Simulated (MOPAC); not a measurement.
## GeCl₄: frequency calculation

- system: GeCl₄, SMILES [Cl][Ge]([Cl])([Cl])[Cl]
- method: PM6-D3H4, closed shell, dispersion D3H4 (MOPAC 23.2.5)

The geometry was optimised with PM6-D3H4.

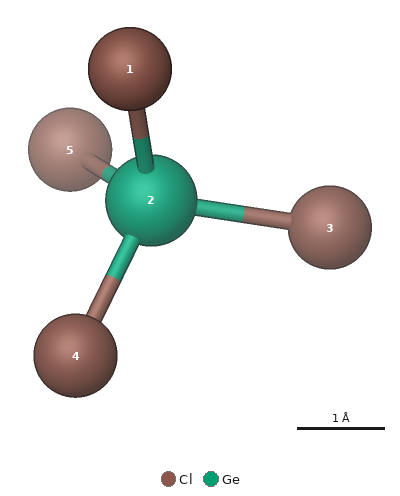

**Figure 1.** The structure as given in the input (ball-and-stick view, seen at a tilt; atoms are numbered from 1 in the order of the input). Sticks mark near contacts. Bond lengths as drawn: Cl–Ge 2.11 Å.

Input file (input.mop)
```
FORCE THERMO(200,600,200) PM6-D3H4 AUX(PRECISION=6) T=10M THREADS=1
Cl4Ge
[Cl][Ge]([Cl])([Cl])[Cl]
Cl    -0.991201 1    -0.087006 1     1.859059 1
Ge    -0.004149 1    -0.005986 1    -0.000744 1
Cl     1.620057 1    -1.348207 1     0.007034 1
Cl    -1.348484 1    -0.539004 1    -1.533167 1
Cl     0.703026 1     1.950358 1    -0.335869 1
```

Machine: 1 thread of Intel Xeon @ 2.90GHz (Ice Lake), 64 GiB of memory available, shared host.

Launch command:
```bash
mopac input.mop
```

Log
```
MOPAC v23.2.5
PM6-D3H4 CALCULATION RESULTS

 *  PM6-D3H4   - CORRECT DISPERSION AND HYDROGEN BOND TERMS USING THE D3H4 METHOD
 *  FORCE      - FORCE CALCULATION SPECIFIED
 *  THREADS=1  - MULTI-THREADING NOT USED
 *  AUX        - OUTPUT AUXILIARY INFORMATION
 *  THERMO     - THERMODYNAMIC QUANTITIES TO BE CALCULATED
FORCE THERMO(200,600,200) PM6-D3H4 AUX(PRECISION=6) T=10M THREADS=1
 Cl4Ge
 [Cl][Ge]([Cl])([Cl])[Cl]
   ATOM   CHEMICAL          X               Y               Z
  NUMBER   SYMBOL      (ANGSTROMS)     (ANGSTROMS)     (ANGSTROMS)

     1      Cl         -0.99120100  *  -0.08700600  *   1.85905900  *
     2      Ge         -0.00414900  *  -0.00598600  *  -0.00074400  *
     3      Cl          1.62005700  *  -1.34820700  *   0.00703400  *
     4      Cl         -1.34848400  *  -0.53900400  *  -1.53316700  *
     5      Cl          0.70302600  *   1.95035800  *  -0.33586900  *

          CARTESIAN COORDINATES

    NO.       ATOM           X           Y           Z

     1        Cl         -0.9912     -0.0870      1.8591
     2        Ge         -0.0041     -0.0060     -0.0007
     3        Cl          1.6201     -1.3482      0.0070
     4        Cl         -1.3485     -0.5390     -1.5332
     5        Cl          0.7030      1.9504     -0.3359

           Empirical Formula: Cl4 Ge  =     5 atoms

      MOLECULAR POINT GROUP   :   Td

      RHF CALCULATION, NO. OF DOUBLY OCCUPIED LEVELS = 16

          HEAT OF FORMATION =    -120.764638 KCALS/MOLE

          CARTESIAN COORDINATE DERIVATIVES

   NUMBER  ATOM         X            Y            Z

     1      Cl     -0.001893    -0.000761    -0.000674
     2      Ge      0.002365     0.001475     0.002054
     3      Cl      0.000212    -0.000215    -0.000714
     4      Cl     -0.000211    -0.000470    -0.000408
     5      Cl     -0.000473    -0.000030    -0.000258

 DIPOLE           X         Y         Z       TOTAL
 POINT-CHG.     0.000     0.000     0.000     0.000
 HYBRID        -0.000    -0.000    -0.000     0.000
 SUM            0.000     0.000     0.000     0.000

          GRADIENT NORM =   0.00423

          MOLECULAR WEIGHT =  214.40

          ROTATIONAL CONSTANTS IN CM(-1)

          A =    0.04016303   B =    0.04016282   C =    0.04016232

           PRINCIPAL MOMENTS OF INERTIA IN UNITS OF 10**(-40)*GRAM-CM**2

          A =      696.9782   B =      696.9817   C =      696.9903

          ORIENTATION OF MOLECULE IN FORCE CALCULATION

    NO.       ATOM         X         Y         Z

     1         Cl      -2.1071    0.0000    0.0000
     2         Ge       0.0000    0.0000    0.0000
     3         Cl       0.7024    1.9865    0.0000
     4         Cl       0.7024   -0.9933    1.7204
     5         Cl       0.7023   -0.9932   -1.7204

    FIRST DERIVATIVES WILL BE USED IN THE CALCULATION OF SECOND DERIVATIVES

          ESTIMATED TIME TO COMPLETE CALCULATION =        0.47 SECONDS

    FOR POINT-GROUP Td   THERE ARE  24 UNIQUE SYMMETRY FUNCTIONS.

 STEP:   1 TIME =     0.02 SECS, INTEGRAL =      0.02 TIME LEFT:    599.97
 STEP:   2 TIME =     0.01 SECS, INTEGRAL =      0.02 TIME LEFT:    599.96
 STEP:   3 TIME =     0.02 SECS, INTEGRAL =      0.04 TIME LEFT:    599.95
 STEP:   4 TIME =     0.02 SECS, INTEGRAL =      0.05 TIME LEFT:    599.93
 STEP:   5 TIME =     0.01 SECS, INTEGRAL =      0.06 TIME LEFT:    599.92
 STEP:   6 TIME =     0.02 SECS, INTEGRAL =      0.09 TIME LEFT:    599.90
 STEP:   7                       INTEGRAL =      0.09 TIME LEFT:    599.90
 STEP:   8                       INTEGRAL =      0.09 TIME LEFT:    599.90
 STEP:   9                       INTEGRAL =      0.09 TIME LEFT:    599.90
 STEP:  10                       INTEGRAL =      0.09 TIME LEFT:    599.90
 STEP:  11                       INTEGRAL =      0.09 TIME LEFT:    599.90
 STEP:  12                       INTEGRAL =      0.09 TIME LEFT:    599.90
 STEP:  13                       INTEGRAL =      0.09 TIME LEFT:    599.90
 STEP:  14                       INTEGRAL =      0.09 TIME LEFT:    599.90
 STEP:  15                       INTEGRAL =      0.09 TIME LEFT:    599.90

(To convert to Hartree/Bohr^2, multiply by (10^(-21) x N x a0^2)/(4.184 x 627.51) =  0.0642)

           FORCE MATRIX IN MILLIDYNES/ANGSTROM

                 Cl  1      Ge  2      Cl  3      Cl  4      Cl  5
 ------------------------------------------------------------------
    Cl    1   2.346410
    Ge    2   1.945738   4.910738
    Cl    3   0.211672   1.947143   2.346410
    Cl    4   0.211535   1.947115   0.211535   2.346410
    Cl    5   0.211644   1.947063   0.211644   0.211644   2.346410

          HEAT OF FORMATION =    -120.764638 KCALS/MOLE

          ZERO POINT ENERGY       3.104 KCAL/MOL

           NORMAL COORDINATE ANALYSIS (Total motion = 1 Angstrom)

   Root No.       1         2         3         4         5         6         7         8

                 1 E       1 E       1 T2      1 T2      1 T2      1 A1      2 T2      2 T2

                  94.0      94.0     135.2     135.2     135.2     365.9     403.8     403.8

           1    0.0000    0.0000    0.1386    0.0848    0.0312    0.2500    0.3793    0.0587
           2    0.2500    0.0045    0.0853   -0.1775    0.1038   -0.0000   -0.0014    0.0075
           3   -0.0045    0.2500    0.0865   -0.0708   -0.1927   -0.0000   -0.0003   -0.0020
           4    0.0000    0.0000    0.1525    0.0933    0.0343   -0.0000   -0.2369   -0.0366
           5   -0.0000    0.0000   -0.0698    0.1452   -0.0849    0.0000   -0.0409    0.2265
           6    0.0000   -0.0000   -0.0708    0.0579    0.1577    0.0000   -0.0100   -0.0595
           7   -0.2357   -0.0043   -0.1970    0.0053   -0.0907   -0.0833    0.0563   -0.1109
           8    0.0833    0.0015    0.0552    0.1601   -0.0341   -0.2357    0.1798   -0.3028
           9    0.0045   -0.2500    0.0865   -0.0708   -0.1927   -0.0000   -0.0003   -0.0020
          10    0.1215   -0.2020   -0.1680   -0.1070    0.0860   -0.0833    0.0292    0.0901
          11   -0.1640   -0.1473    0.0592   -0.1874   -0.0772    0.1179   -0.0536   -0.1216
          12   -0.1443   -0.0026    0.1316   -0.0535    0.1208   -0.2041    0.0902    0.2216
          13    0.1141    0.2062   -0.0859   -0.1742   -0.0968   -0.0833    0.0202    0.0372
          14   -0.1692    0.1413   -0.0569   -0.0925    0.1814    0.1178   -0.0410   -0.0468
          15    0.1443    0.0026   -0.1597    0.0765   -0.0583    0.2041   -0.0690   -0.0959

   Root No.       9

                 2 T2

                 403.8

           1    0.0331
           2    0.0020
           3    0.0080
           4   -0.0207
           5    0.0604
           6    0.2426
           7   -0.0279
           8   -0.0751
           9    0.0080
          10   -0.0893
          11    0.1274
          12   -0.2092
          13    0.1265
          14   -0.1779
          15   -0.3035

           MASS-WEIGHTED COORDINATE ANALYSIS (NORMAL COORDINATES)

   Root No.       1         2         3         4         5         6         7         8

                 1 E       1 E       1 T2      1 T2      1 T2      1 A1      2 T2      2 T2

                  94.0      94.0     135.2     135.2     135.2     365.9     403.8     403.8

           1    0.0000    0.0000    0.2851    0.1744    0.0641    0.5000    0.6741    0.1058
           2    0.4999    0.0090    0.1754   -0.3650    0.2132   -0.0000   -0.0024    0.0134
           3   -0.0090    0.4999    0.1780   -0.1456   -0.3957   -0.0000   -0.0006   -0.0035
           4    0.0000    0.0000    0.4489    0.2747    0.1009   -0.0000   -0.6024   -0.0946
           5   -0.0000    0.0000   -0.2054    0.4274   -0.2496    0.0000   -0.1041    0.5846
           6    0.0000   -0.0000   -0.2084    0.1704    0.4633    0.0000   -0.0255   -0.1535
           7   -0.4713   -0.0085   -0.4052    0.0109   -0.1863   -0.1667    0.1000   -0.2000
           8    0.1666    0.0030    0.1136    0.3292   -0.0700   -0.4714    0.3195   -0.5462
           9    0.0090   -0.4999    0.1780   -0.1455   -0.3957   -0.0000   -0.0006   -0.0035
          10    0.2430   -0.4039   -0.3455   -0.2201    0.1767   -0.1667    0.0518    0.1625
          11   -0.3281   -0.2946    0.1219   -0.3855   -0.1586    0.2357   -0.0953   -0.2194
          12   -0.2886   -0.0052    0.2708   -0.1100    0.2482   -0.4082    0.1603    0.3998
          13    0.2283    0.4124   -0.1766   -0.3582   -0.1988   -0.1667    0.0360    0.0670
          14   -0.3385    0.2826   -0.1170   -0.1902    0.3725    0.2357   -0.0729   -0.0844
          15    0.2886    0.0052   -0.3285    0.1573   -0.1197    0.4083   -0.1227   -0.1730

   Root No.       9

                 2 T2

                 403.8

           1    0.0565
           2    0.0034
           3    0.0136
           4   -0.0505
           5    0.1472
           6    0.5917
           7   -0.0476
           8   -0.1280
           9    0.0136
          10   -0.1523
          11    0.2171
          12   -0.3565
          13    0.2156
          14   -0.3032
          15   -0.5174

          DESCRIPTION OF VIBRATIONS

 VIBRATION          2    1E          ATOM PAIR     ENERGY CONTRIBUTION    RADIAL
 FREQUENCY            94.04         Ge2 -- Cl5         +25.0% ( 41.5%)      0.0%
 TRANSITION DIPOLE   0.0000         Ge2 -- Cl4         +25.0% ( 41.5%)      0.0%
 TRAVEL (Ang.)       0.2844         Cl1 -- Ge2         +25.0% ( 41.5%)      0.0%
 REDUCED MASS        8.8633         Ge2 -- Cl3         +25.0% ( 41.5%)      0.0%
 EFFECTIVE MASS     35.4530
 FORCE CONSTANT      0.0462

 VIBRATION          5    1T2         ATOM PAIR     ENERGY CONTRIBUTION    RADIAL
 FREQUENCY           135.20         Cl1 -- Ge2         +30.8% (108.0%)      0.1%
 TRANSITION DIPOLE   2.1682         Ge2 -- Cl3         +28.7% (104.3%)      0.6%
 TRAVEL (Ang.)       0.2163         Ge2 -- Cl5         +28.0% (103.0%)      0.8%
 REDUCED MASS       10.6634         Ge2 -- Cl4         +12.5% ( 68.7%)     61.9%
 EFFECTIVE MASS     51.0796
 FORCE CONSTANT      0.1148

 VIBRATION          6    1A1         ATOM PAIR     ENERGY CONTRIBUTION    RADIAL
 FREQUENCY           365.94         Cl1 -- Ge2         +25.0% ( 45.7%)    100.0%
 TRANSITION DIPOLE   0.0000         Ge2 -- Cl3         +25.0% ( 45.7%)    100.0%
 TRAVEL (Ang.)       0.1442         Ge2 -- Cl4         +25.0% ( 45.7%)    100.0%
 REDUCED MASS        8.8633         Ge2 -- Cl5         +25.0% ( 45.7%)    100.0%
 EFFECTIVE MASS     35.4530
 FORCE CONSTANT      0.6993

 VIBRATION          9    2T2         ATOM PAIR     ENERGY CONTRIBUTION    RADIAL
 FREQUENCY           403.83         Ge2 -- Cl5         +48.6% ( 84.9%)     96.8%
 TRANSITION DIPOLE   6.0223         Ge2 -- Cl4         +28.9% ( 65.4%)     77.4%
 TRAVEL (Ang.)       0.0979         Ge2 -- Cl3         +12.0% ( 42.2%)     16.3%
 REDUCED MASS       17.4110         Cl1 -- Ge2         +10.5% ( 39.5%)      3.1%
 EFFECTIVE MASS     47.8916
 FORCE CONSTANT      1.6729

      SYMMETRY NUMBER FOR POINT-GROUP Td  = 12

          SYSTEM IS A GROUND STATE

 [Cl][Ge]([Cl])([Cl])[Cl]
 Cl4Ge

          MOLECULE IS NOT LINEAR

          THERE ARE  9 GENUINE VIBRATIONS IN THIS SYSTEM
          THIS THERMODYNAMICS CALCULATION IS LIMITED TO
          MOLECULES WHICH HAVE NO INTERNAL ROTATIONS

                    CALCULATED THERMODYNAMIC PROPERTIES
                                          *
   TEMP. (K)   PARTITION FUNCTION   H.O.F.    ENTHALPY  HEAT CAPACITY ENTROPY
                                   KCAL/MOL   CAL/MOLE    CAL/K/MOL  CAL/K/MOL

 298.00  VIB.     0.1303D+03                  2985.4951    15.5874    19.6954
         ROT.     0.5470D+05                   888.2803     2.9808    24.6605
         INT.     0.7126D+07                  3873.7754    18.5682    44.3559
         TRA.     0.3035D+28                  1480.4672     4.9680    41.9892
         TOT.                     -120.765    5354.2426    23.5362    86.3451

 200.00  VIB.     0.2194D+02                  1542.7680    13.5713    13.8513
         ROT.     0.3008D+05                   596.1613     2.9808    23.4718
         INT.     0.6600D+06                  2138.9293    16.5521    37.3231
         TRA.     0.1669D+28                   993.6021     4.9680    40.0081
         TOT.                     -122.986    3132.5314    21.5202    77.3312

 400.00  VIB.     0.6462D+03                  4628.9258    16.5211    24.4316
         ROT.     0.8507D+05                  1192.3226     2.9808    25.5379
         INT.     0.5497D+08                  5821.2483    19.5019    49.9696
         TRA.     0.4720D+28                  1987.2043     4.9680    43.4516
         TOT.                     -118.310    7808.4526    24.4699    93.4212

 600.00  VIB.     0.8288D+04                  8019.2928    17.2485    31.2952
         ROT.     0.1563D+06                  1788.4838     2.9808    26.7466
         INT.     0.1295D+10                  9807.7766    20.2293    58.0417
         TRA.     0.8671D+28                  2980.8064     4.9680    45.4660
         TOT.                     -113.330   12788.5830    25.1973   103.5078

   *: NOTE: HEATS OF FORMATION ARE RELATIVE TO THE
            ELEMENTS IN THEIR STANDARD STATE AT 298K
              (=  Standard Enthalpy of Formation).

            Hvib:  Zero-point energy is not included.
                   frequencies of less than zero cm-1 are not included.
            Hrot = (3/2)RT
            Htra = (3/2)RT + pV = (5/2)RT

            Heat capacity is Cp, not Cv

           FORCE CONSTANT IN CARTESIAN COORDINATES (Millidynes/A)

    ATOM   CHEMICAL       X               Y               Z
   NUMBER   SYMBOL  FORCE CONSTANT  FORCE CONSTANT  FORCE CONSTANT

      1      Cl        2.340693        0.127110        0.127110
      2      Ge        2.835253        2.835253        2.835253
      3      Cl        0.373091        2.094712        0.127110
      4      Cl        0.373067        0.619067        1.602779
      5      Cl        0.373033        0.618995        1.602885

 *                    *
 * JOB ENDED NORMALLY *
 *                    *

 TOTAL JOB TIME:             0.11 SECONDS

 == MOPAC DONE ==
```

Summary

```csv
quantity,value
outcome,converged
heat of formation,−120.76 kcal/mol
basis functions,40
zero-point energy,0.004946 hartree
"wavenumbers, lowest and highest",94 and 404 cm⁻¹
peak memory,0.091 GiB
```

Remarks

MOPAC's energies along a path are heats of formation.
